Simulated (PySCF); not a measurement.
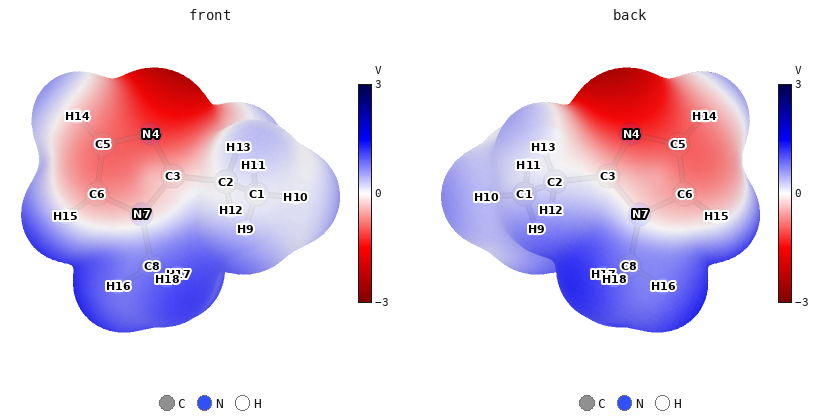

Figure. C6H10N2. The molecular electrostatic potential painted on the density surface at 0.002 e/bohr³, seen from the front and from behind; red is negative and blue positive.

Geometry: GFN2-xTB.

Method: PBE0/pcSseg-1, SCF density, gas phase, non-relativistic (PySCF).

```yaml
atoms:
  - { symbol: C, position_ang: [2.1692, -0.5295, 0.4645] }
  - { symbol: C, position_ang: [1.3632, -0.2195, -0.7991] }
  - { symbol: C, position_ang: [0.1360, 0.5633, -0.4915] }
  - { symbol: N, position_ang: [0.0191, 1.8564, -0.6555] }
  - { symbol: C, position_ang: [-1.2322, 2.1817, -0.2411] }
  - { symbol: C, position_ang: [-1.8843, 1.0628, 0.1830] }
  - { symbol: N, position_ang: [-1.0067, 0.0249, 0.0193] }
  - { symbol: C, position_ang: [-1.2710, -1.3454, 0.3517] }
  - { symbol: H, position_ang: [1.5887, -1.1267, 1.1642] }
  - { symbol: H, position_ang: [3.0716, -1.0803, 0.2099] }
  - { symbol: H, position_ang: [2.4548, 0.3967, 0.9565] }
  - { symbol: H, position_ang: [1.0967, -1.1507, -1.3068] }
  - { symbol: H, position_ang: [1.9712, 0.3812, -1.4757] }
  - { symbol: H, position_ang: [-1.5791, 3.1947, -0.2769] }
  - { symbol: H, position_ang: [-2.8704, 0.9129, 0.5731] }
  - { symbol: H, position_ang: [-2.3461, -1.5219, 0.3292] }
  - { symbol: H, position_ang: [-0.7901, -2.0080, -0.3683] }
  - { symbol: H, position_ang: [-0.8994, -1.5860, 1.3519] }
```

Where is the surface potential most negative and most positive?

The most negative region (about −2.3 V, or −53 kcal/mol for a unit charge) lies over N4, the most positive (about +1.3 V, or +30 kcal/mol for a unit charge) over H16 and H17. N4 is a likely acceptor of a hydrogen bond.

What dipole moment does the calculation give?

Its dipole moment is 3.98 D.

Timing: the PBE0/pcSseg-1 NMR shielding run behind this (18 atoms in its input) needed 30 s of wall time on one thread of Intel Xeon 6975P-C, with a peak memory of 0.89 GiB. The host was shared with other jobs, which can slow a run.
